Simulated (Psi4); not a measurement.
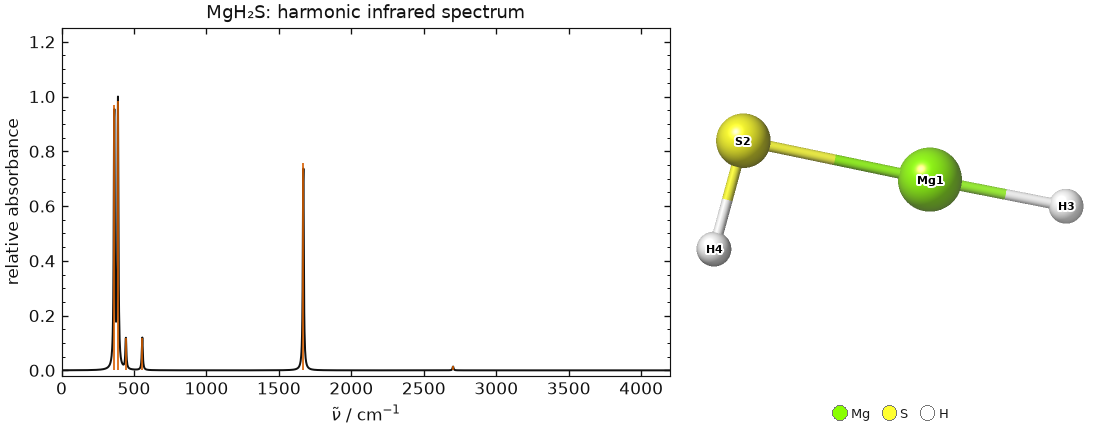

Infrared spectrum of MgH₂S, SMILES [MgH][SH], singlet. Unscaled harmonic wavenumbers and double-harmonic intensities, CAM-B3LYP/def2-SVP with Psi4, at a geometry relaxed at this level, isolated molecule. Lorentzian lines of 8 cm⁻¹ full width. Close modes add up in the curve.

Which lines are the most intense?

389.3 cm⁻¹ (226.4 km/mol), 364.0 cm⁻¹ (223.0 km/mol) and 1668.6 cm⁻¹ (174.5 km/mol).

Which is the highest mode?

2701.9 cm⁻¹ (3.3 km/mol).

List the modes.

```csv
cm⁻¹,km/mol
364.0,223.0
389.3,226.4
444.2,26.9
557.4,27.5
1668.6,174.5
2701.9,3.3
```

Note: double-zeta basis.

Run time: the Psi4 run behind this (4 atoms in its input) took 41 s of wall time on one thread of Intel Xeon Platinum 8259CL (Skylake/Cascade Lake). The host was shared with other jobs, which can slow a run.
